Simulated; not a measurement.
# Simulated STM of 1T-HgI2, 2 layers, AB, part 2 of 3

Aim: Tersoff-Hamann images and vacuum spectra of 1T-HgI2, 2 layers, AB.

Plane-wave DFT, LDA, built-in PAW (the session's first sound run).

So far. Step 2 (Relaxation): The lattice constant a goes from 3.708 to 4.202 Å.

## 3. Band densities for the images

This step: plane-wave DFT, LDA, built-in PAW; Tersoff-Hamann images.

In the Tersoff-Hamann model the current follows the density of the states between the Fermi level and the bias, at the tip's place. That density is a faint tail, so the mesh is dense, empty bands are added and converged tightly, and narrow windows give the spectrum.

The cell differs from the one that the last finished run ended in (c 50.242 → 27.041 Å).

File input.yaml:

```yaml
crystal:
  lattice:
    - [4.2015628974, 0.0, 0.0]
    - [-2.1007814487, 3.6386602047, 0.0]
    - [0.0, 0.0, 27.0413231381]
  atoms:
    - { symbol: I, position: [0.6666666667, 0.3333333333, 0.3143337313] }
    - { symbol: Hg, position: [0.0, 0.0, 0.3773918587] }
    - { symbol: I, position: [0.3333333333, 0.6666666667, 0.4406552621] }
    - { symbol: I, position: [0.0, 0.0, 0.5593447379] }
    - { symbol: Hg, position: [0.3333333333, 0.6666666667, 0.6226081413] }
    - { symbol: I, position: [0.6666666667, 0.3333333333, 0.6856662687] }
kpoints:
  mp_grid: { grid: [18, 18, 1] }
hamiltonian:
  xc: lda
scf:
  occupations: { method: fermi_dirac, width: 0.05 }
  convergence: { dr2_threshold: 1.0e-09 }
  n_extra_bands: 13
efield:
  axis: 3
  dipole_correction: true
  ramp_position: 0.97
  ramp_width: 0.06
output:
  band_densities:
    - { e_range: [-1.0, 0] }
    - { e_range: [-1.5, 0] }
    - { e_range: [-2.5, 0] }
    - { e_range: [0, 1.0] }
    - { e_range: [0, 1.5] }
    - { e_range: [0, 2.5] }
    - { e_range: [-3.0, -2.8] }
    - { e_range: [-2.8, -2.6] }
    - { e_range: [-2.6, -2.4] }
    - { e_range: [-2.4, -2.2] }
    - { e_range: [-2.2, -2.0] }
    - { e_range: [-2.0, -1.8] }
    - { e_range: [-1.8, -1.6] }
    - { e_range: [-1.6, -1.4] }
    - { e_range: [-1.4, -1.2] }
    - { e_range: [-1.2, -1.0] }
    - { e_range: [-1.0, -0.8] }
    - { e_range: [-0.8, -0.6] }
    - { e_range: [-0.6, -0.4] }
    - { e_range: [-0.4, -0.2] }
    - { e_range: [-0.2, 0.0] }
    - { e_range: [0.0, 0.2] }
    - { e_range: [0.2, 0.4] }
    - { e_range: [0.4, 0.6] }
    - { e_range: [0.6, 0.8] }
    - { e_range: [0.8, 1.0] }
    - { e_range: [1.0, 1.2] }
    - { e_range: [1.2, 1.4] }
    - { e_range: [1.4, 1.6] }
    - { e_range: [1.6, 1.8] }
    - { e_range: [1.8, 2.0] }
    - { e_range: [2.0, 2.2] }
    - { e_range: [2.2, 2.4] }
    - { e_range: [2.4, 2.6] }
    - { e_range: [2.6, 2.8] }
    - { e_range: [2.8, 3.0] }
  band_residual_tolerance: 0.0001
  dos: { projected: true, e_range: [-5, 4] }
  write_potential: true
  write_density: true
  volumetric_format: npy
```

Started as:

```bash
dft run input.yaml --threads 2 --pin off --max-ram 3072MiB --backend cpu --events-out ev --progress --plain --runs-dir out
```

Numbers of over 12 decimals in the logs are rounded to 6 here.

Output:

```text
[...]
Crystal: 6 atoms, lattice volume = 413.409 Å³
Basis set: ecut = 420 eV, 7969 PW (Γ)
Bands: 67, of which v1, the nominal top of the filled ones, is band 54 counted from 1 (53 counted from 0)
Symmetry: 6 space group operations
k-points: 37 of 324 (time reversal used)
[...]
SCF iter   1: F=—  HF=-56469.493463 eV  |F-HF|=—  |Δ(HF+E_count)|=         —  Δρ=3.48e-3  dr2=2.24e-2  ethr=1.77e-3  p=0.000 e·Å  D=9.16e-14 V/Å  ΔV_dip=-0.00 eV  dr2_dipole=2.01e-8  V_vac-E_F(+/−)=5.62/5.62 eV  ⟨swp⟩=12.1  Hψ=12885  notcnv=0  defer=64
efield: sawtooth ramp at fractional position 0.9700 (set: `efield.ramp_position`, or a place that a band, a saddle search or an elastic batch's reference lends), width 0.0600; the density the first Hamiltonian is built on has a dipole p = 0.000 e·Å; the dipole correction subtracts the counter field D = 9.16e-14 V/Å, which shifts the + side's vacuum level by -0.00 eV against the − side's; the planar-averaged density in the ramp window peaks in size at 9.5e-6 e/Å³
[...]
SCF iter   2: F=—  HF=-56469.489783 eV  |F-HF|=—  |Δ(HF+E_count)|=   3.68e-3  Δρ=1.66e-3  dr2=5.50e-3  ethr=2.08e-5  p=0.000 e·Å  D=2.84e-5 V/Å  ΔV_dip=-0.00 eV  dr2_dipole=5.89e-8  V_vac-E_F(+/−)=5.58/5.58 eV  ⟨swp⟩=2.1  Hψ=4191  notcnv=0  defer=190
[...]
SCF iter  10: F=-56469.489051 eV  HF=-56469.489051 eV  |F-HF|=8.73e-11  |Δ(HF+E_count)|=   1.35e-9  Δρ=2.41e-7  dr2=3.55e-10  ethr=1.00e-12  p=-0.000 e·Å  D=-3.80e-7 V/Å  ΔV_dip=0.00 eV  dr2_dipole=1.57e-11  V_vac-E_F(+/−)=5.55/5.55 eV  ⟨swp⟩=16.5  Hψ=11144  notcnv=0
SCF 1 converged in 10 iterations: F = -56469.489051 eV  dr2 = 3.55e-10
[...]
SCF converged after 10 iterations
Free energy (F): -56469.489051 eV
[...]
Internal energy: -56469.489046 eV  (E = F + TS)
E sigma→0 (E₀):  -56469.489049 eV
Entropy (-TS):   -0.000005 eV (-0.001 meV/atom)
Fermi energy:    1.102651 eV
Dipole field:    D = 0.000003 V/Å  (p = 0.000008 e·Å, saw-weighted, corrected)
Work function:   Φ+ = 5.5493 eV   Φ− = 5.5494 eV
Levels:          The Fermi level and band energies are counted from a zero that moves with the ramp; work functions are not
[...]
--- Band table (eV; the first three rows and the last of 37) ---
  k-point 0: bands = [... 50 lower, 0.4671, 0.4671, 0.5755, 0.5755, 2.1186, 2.8916, 4.5455, 4.6471, ... 9 higher]
  k-point 1: bands = [... 50 lower, 0.3449, 0.4486, 0.4507, 0.5663, 2.2582, 2.9329, 4.6905, 4.8025, ... 9 higher]
  k-point 2: bands = [... 50 lower, 0.0663, 0.1873, 0.4084, 0.5428, 2.5421, 2.9853, 5.0169, 5.1653, ... 9 higher]
  k-point 36: bands = [... 50 lower, -0.3645, -0.2279, -0.2279, -0.0521, 2.5066, 2.5066, 5.7738, 6.2448, ... 9 higher]
--- Band densities, each state counted as filled ---
  window                                       electrons  max residual (eV)  cut levels
  e_range: [-1, 0]                              3.820988             3.4e-6           0
  e_range: [-1.5, 0]                            7.771605             3.5e-6           0
  e_range: [-2.5, 0]                           13.574074             3.6e-6           0
  e_range: [0, 1]                               0.629630             4.9e-5           0
  e_range: [0, 1.5]                             2.512346             4.9e-5           0
  e_range: [0, 2.5]                             4.000000             4.9e-5           0
  e_range: [-3, -2.8]                           1.098765             2.8e-6           0
  e_range: [-2.8, -2.6]                         1.277778             2.9e-6           0
  e_range: [-2.6, -2.4]                         1.370370             3.2e-6           0
  e_range: [-2.4, -2.2]                         1.654321             3.5e-6           0
  e_range: [-2.2, -2]                           0.925926             2.6e-6           0
  e_range: [-2, -1.8]                           1.074074             1.8e-6           0
  e_range: [-1.8, -1.6]                         0.851852             3.6e-6           0
  e_range: [-1.6, -1.4]                         1.425926             3.1e-6           0
  e_range: [-1.4, -1.2]                         1.919753             3.5e-6           0
  e_range: [-1.2, -1]                           1.160494             3.4e-6           0
  e_range: [-1, -0.8]                           1.777778             3.3e-6           0
  e_range: [-0.8, -0.6]                         1.882716             3.4e-6           0
  e_range: [-0.6, -0.4]                         0.160494             2.3e-6           0
  e_range: [-0.4, -0.2]                         0.000000                  -           0
  e_range: [-0.2, 0]                            0.000000                  -           0
  e_range: [0, 0.2]                             0.000000                  -           0
  e_range: [0.2, 0.4]                           0.000000                  -           0
  e_range: [0.4, 0.6]                           0.129630             1.4e-5           0
  e_range: [0.6, 0.8]                           0.222222             4.9e-5           0
  e_range: [0.8, 1]                             0.277778             2.3e-5           0
  e_range: [1, 1.2]                             0.672840             4.7e-5           0
  e_range: [1.2, 1.4]                           0.740741             2.8e-5           0
  e_range: [1.4, 1.6]                           0.913580             2.9e-5           0
  e_range: [1.6, 1.8]                           0.820988             2.8e-5           0
  e_range: [1.8, 2]                             0.222222             2.2e-5           0
  e_range: [2, 2.2]                             0.000000                  -           0
  e_range: [2.2, 2.4]                           0.000000                  -           0
  e_range: [2.4, 2.6]                           0.000000                  -           0
  e_range: [2.6, 2.8]                           0.000000                  -           0
  e_range: [2.8, 3]                             0.000000                  -           0
```

Run time: 2.3 min. Hardware: 2 threads of Arm Neoverse N1, shared host; peak memory 1.3 GiB.

The column dr2 measures how far the density is from self-consistency, as an energy; F and HF (Harris–Foulkes) agree once it is small.

Numbers from this step:

```yaml
dipole_along_the_normal: 7.61e-6 e·Å
decay_constant_at_minus_1_v: 1.414 Å⁻¹
decay_constant_at_minus_1p5_v: 1.451 Å⁻¹
decay_constant_at_minus_2p5_v: 1.452 Å⁻¹
decay_constant_at_plus_1_v: 1.380 Å⁻¹
decay_constant_at_plus_1p5_v: 1.206 Å⁻¹
decay_constant_at_plus_2p5_v: 1.094 Å⁻¹
```

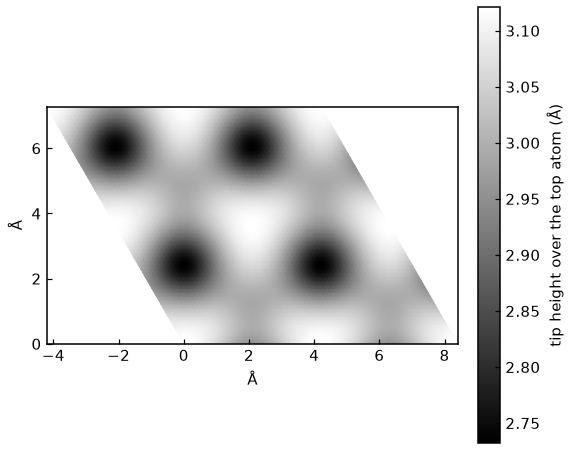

Tip height over the top atom over a1 and a2. Constant current at the density 1.767e-05 e/Å^3, sample bias +1 V. The cell is repeated, with its origin at the lower left corner.

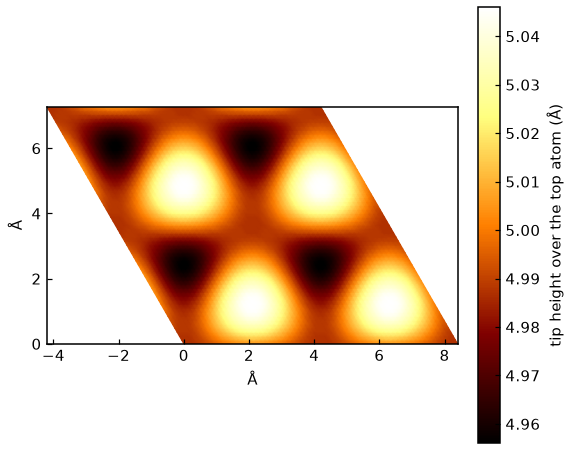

Tip height over the top atom over a1 and a2. Constant current at the density 2.185e-06 e/Å^3, sample bias +2.5 V. The cell is repeated, with its origin at the lower left corner.

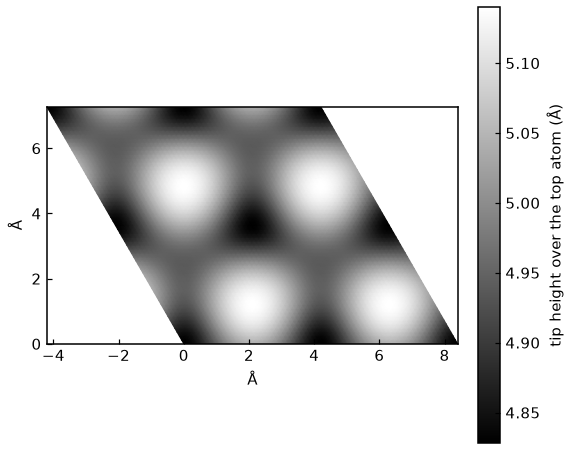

Tip height over the top atom over a1 and a2. Constant current at the density 2.092e-07 e/Å^3, sample bias -1 V. The cell is repeated, with its origin at the lower left corner.

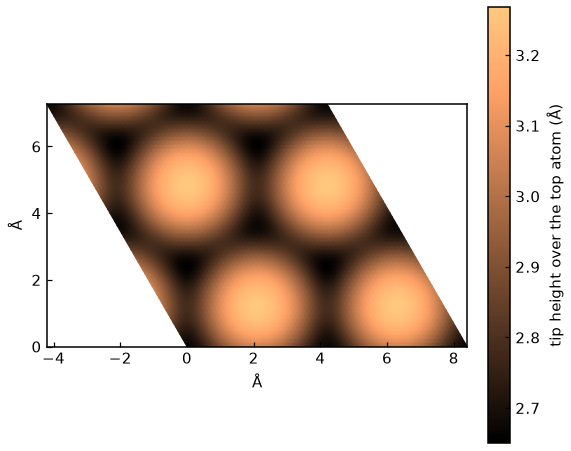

Tip height over the top atom over a1 and a2. Constant current at the density 2.841e-04 e/Å^3, sample bias -2.5 V. The cell is repeated, with its origin at the lower left corner.

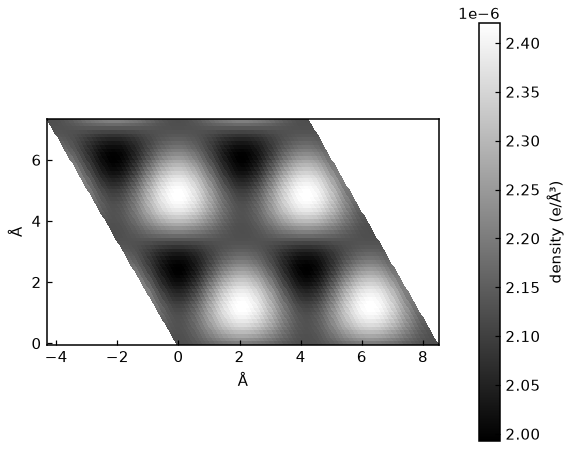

Density over a1 and a2. Constant height 5 Å over the top atom, sample bias +2.5 V. The cell is repeated, with its origin at the lower left corner.

The local density of states 4 A over the top atom by energy, zero at the Fermi level of the run, which the smearing sets inside the gap; values in e/(Å³ eV):

```csv
energy (eV),mean over the cell,over I (atom 6),over Hg (atom 5)
-2.90,2.0e-6,3.7e-6,1.3e-6
-2.30,7.3e-6,1.3e-5,4.2e-6
-1.70,5.5e-6,8.0e-6,3.8e-6
-0.90,1.1e-5,1.8e-5,7.6e-6
-0.30,0,0,0
-0.10,0,0,0
0.30,0,0,0
0.90,2.4e-6,2.1e-6,1.4e-6
1.70,2.7e-5,4.2e-5,2.0e-5
2.30,0,0,0
2.90,0,0,0
```

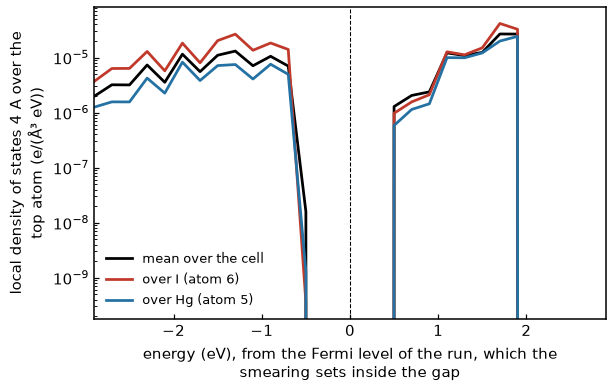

Local density of states 4 A over the top atom, plotted against energy.

States from 0 to 1 eV. The planar mean of the window's density by height over the top atom:

```csv
height over the top atom (Å),planar mean of the window's density (e/Å³)
1.50,7.9e-4
1.75,4.4e-4
2.00,2.4e-4
2.25,1.3e-4
2.50,6.7e-5
2.75,3.5e-5
3.00,1.8e-5
3.25,9.0e-6
3.50,4.5e-6
3.75,2.3e-6
4.00,1.1e-6
4.25,5.7e-7
4.50,2.9e-7
4.75,1.4e-7
5.00,7.1e-8
5.25,3.6e-8
5.50,1.8e-8
5.75,8.9e-9
6.00,4.5e-9
6.25,2.3e-9
6.50,1.1e-9
6.75,5.7e-10
7.00,2.9e-10
```

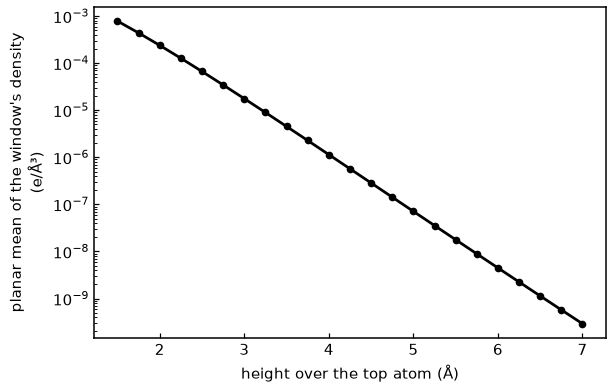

Planar mean of the window's density against height over the top atom.

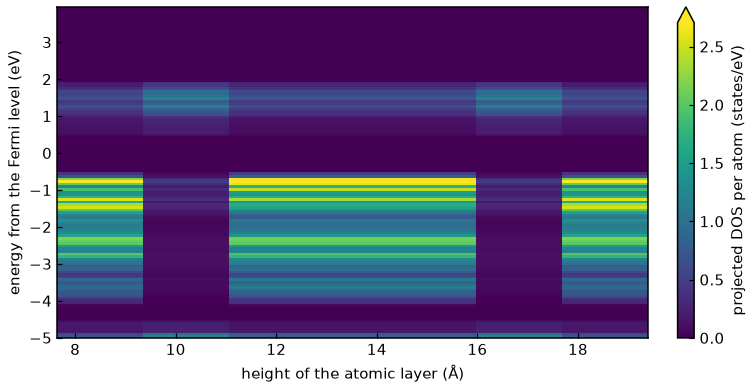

Projected DOS per atom over height of the atomic layer and energy from the Fermi level. Layers: I Hg I I Hg I from below.

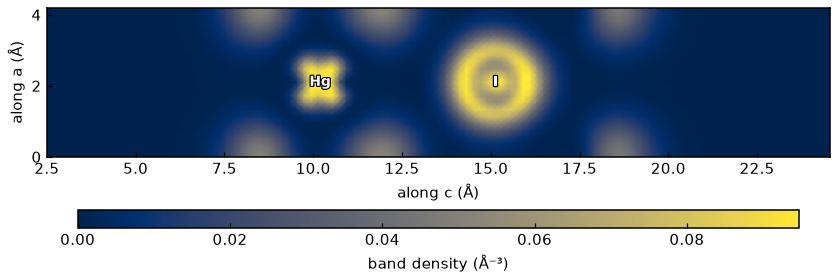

Band density in the ca plane at fractional y = 0.000, with atoms of Hg and I within 0.2 Å of it. The map starts off the cell's origin, so that atoms lie inside it. The far vacuum is left out of the map.

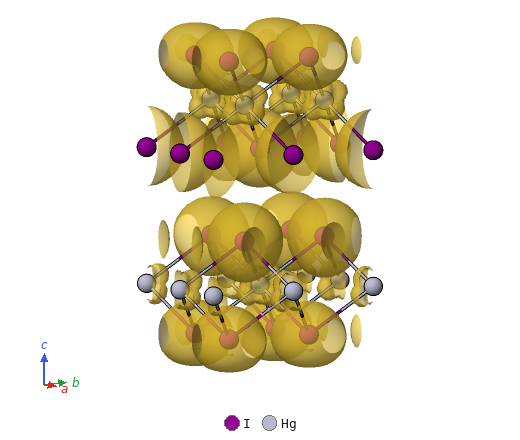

Surface of band density = 0.031 Å⁻³, which holds about 70 % of the integral of its size. 2×2×1 cells are drawn. Bonds to atoms that aren't drawn are left out.

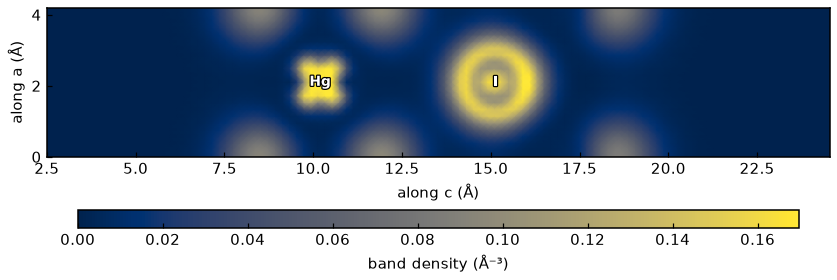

Band density in the ca plane at fractional y = 0.000, with atoms of Hg and I within 0.2 Å of it. The map starts off the cell's origin, so that atoms lie inside it. The far vacuum is left out of the map.

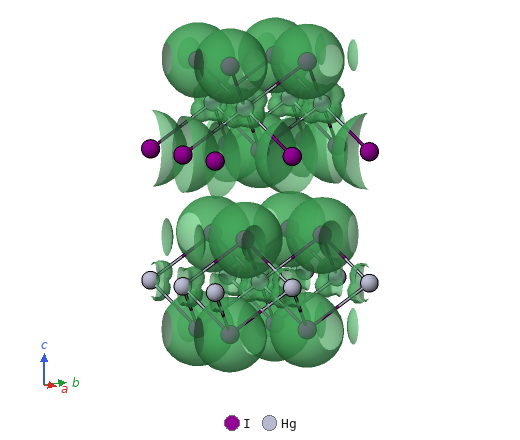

Surface of band density = 0.056 Å⁻³, which holds about 70 % of the integral of its size. 2×2×1 cells are drawn. Bonds to atoms that aren't drawn are left out.

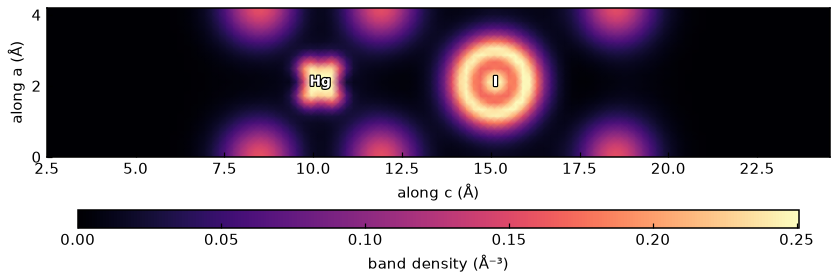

Band density in the ca plane at fractional y = 0.000, with atoms of Hg and I within 0.2 Å of it. The map starts off the cell's origin, so that atoms lie inside it. The far vacuum is left out of the map.

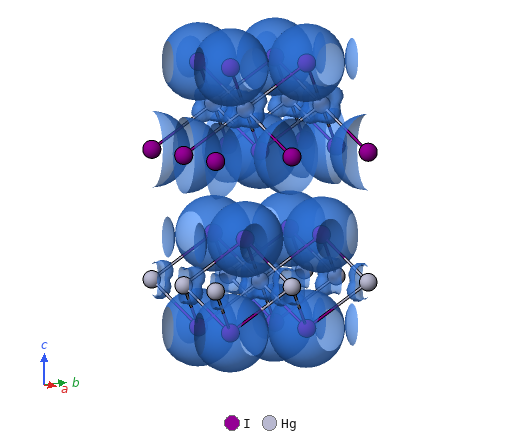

Surface of band density = 0.083 Å⁻³, which holds about 70 % of the integral of its size. 2×2×1 cells are drawn. Bonds to atoms that aren't drawn are left out.

Over the biases and setpoints the corrugation runs from 0.091 to 0.81 Å.

## 4. The same run with other settings

A run with a changed input: it repeats the earlier run that gave the images with kpoints.mp_grid.grid from [18, 18, 1] to [5, 5, 1]; its output block differs too.

input.yaml, the sections that differ from step 3:

```yaml
kpoints:
  mp_grid: { grid: [5, 5, 1] }
output:
  band_densities: [{ e_range: [-1.5, 0] }, { e_range: [0, 1.5] }]
  write_potential: true
  write_density: true
  volumetric_format: npy
# crystal, hamiltonian, scf, efield: as in step 3
```

Output:

```text
[...]
Crystal: 6 atoms, lattice volume = 413.409 Å³
Basis set: ecut = 420 eV, 7969 PW (Γ)
Bands: 67, of which v1, the nominal top of the filled ones, is band 54 counted from 1 (53 counted from 0)
Symmetry: 6 space group operations
k-points: 5 of 25 (time reversal used)
[...]
SCF iter   1: F=—  HF=-56469.473831 eV  |F-HF|=—  |Δ(HF+E_count)|=         —  Δρ=3.46e-3  dr2=2.25e-2  ethr=1.77e-3  p=0.000 e·Å  D=9.16e-14 V/Å  ΔV_dip=-0.00 eV  dr2_dipole=4.06e-7  V_vac-E_F(+/−)=5.56/5.56 eV  ⟨swp⟩=11.8  Hψ=1745  notcnv=0  defer=5
[...]
SCF iter  10: F=-56469.469957 eV  HF=-56469.469957 eV  |F-HF|=0.00e0  |Δ(HF+E_count)|=   1.99e-9  Δρ=2.01e-7  dr2=2.43e-10  ethr=1.00e-12  p=-0.000 e·Å  D=-8.03e-8 V/Å  ΔV_dip=0.00 eV  dr2_dipole=1.66e-12  V_vac-E_F(+/−)=5.49/5.49 eV  ⟨swp⟩=12.2  Hψ=1296  notcnv=0
SCF 1 converged in 10 iterations: F = -56469.469957 eV  dr2 = 2.43e-10
[...]
SCF converged after 10 iterations
Free energy (F): -56469.469957 eV
[...]
Internal energy: -56469.469953 eV  (E = F + TS)
E sigma→0 (E₀):  -56469.469955 eV
Entropy (-TS):   -0.000004 eV (-0.001 meV/atom)
Fermi energy:    1.159499 eV
Dipole field:    D = 0.000001 V/Å  (p = 0.000003 e·Å, saw-weighted, corrected)
Work function:   Φ+ = 5.4911 eV   Φ− = 5.4911 eV
[...]
--- Band table (eV; the first three rows and the last of 5) ---
  k-point 0: bands = [... 50 lower, 0.4719, 0.4719, 0.5804, 0.5804, 2.1211, 2.8943, 4.5476, 4.6491, ... 9 higher]
  k-point 1: bands = [... 50 lower, -0.4715, 0.1463, 0.3255, 0.4993, 2.7770, 2.8234, 5.1627, 5.5291, ... 9 higher]
  k-point 2: bands = [... 50 lower, -0.3311, 0.1757, 0.2763, 0.4152, 1.7611, 2.2075, 5.0501, 5.3905, ... 9 higher]
  k-point 4: bands = [... 50 lower, -0.3802, -0.3611, -0.0069, 0.1570, 2.1957, 2.5591, 5.8693, 5.8742, ... 9 higher]
--- Band densities, each state counted as filled ---
  window                                       electrons  max residual (eV)  cut levels
  e_range: [-1.5, 0]                            6.480000             3.5e-6           0
  e_range: [0, 1.5]                             2.480000             5.1e-5           0
```

Elapsed: 18 s, on 2 threads; peak memory 0.65 GiB.

```csv
quantity,this run,earlier run,difference
decay constant at -1.5 V (Å⁻¹),1.444,1.451,-0.0066
"corrugation at -1.5 V, setpoint from 3 Å (Å)",0.8393,0.7357,0.10
decay constant at +1.5 V (Å⁻¹),1.246,1.206,0.040
"corrugation at +1.5 V, setpoint from 3 Å (Å)",0.1399,0.2134,-0.074
```

What moves beyond 0.01 in its unit (for the dipole 0.5 % and 5e-5 e·Å, for corrugations under 0.1 Å a tenth of their size): corrugation at -1.5 V, setpoint from 3 Å (+0.104 Å), corrugation at +1.5 V, setpoint from 3 Å (-0.0736 Å) and decay constant at +1.5 V (+0.0396 Å⁻¹).

The change shows in the results, which are not taken further.

(Continued in part 3 of 3.)

[Logs are printed without paths, hosts, clocks, repeated set-up lines and the standing remarks that a program may print on its own settings, such as how far it seeks lower states.]

[Hosts, paths, dates, database ids (printed as entryN), source tags and the programs' standing remarks are cut or masked in the printed files.]
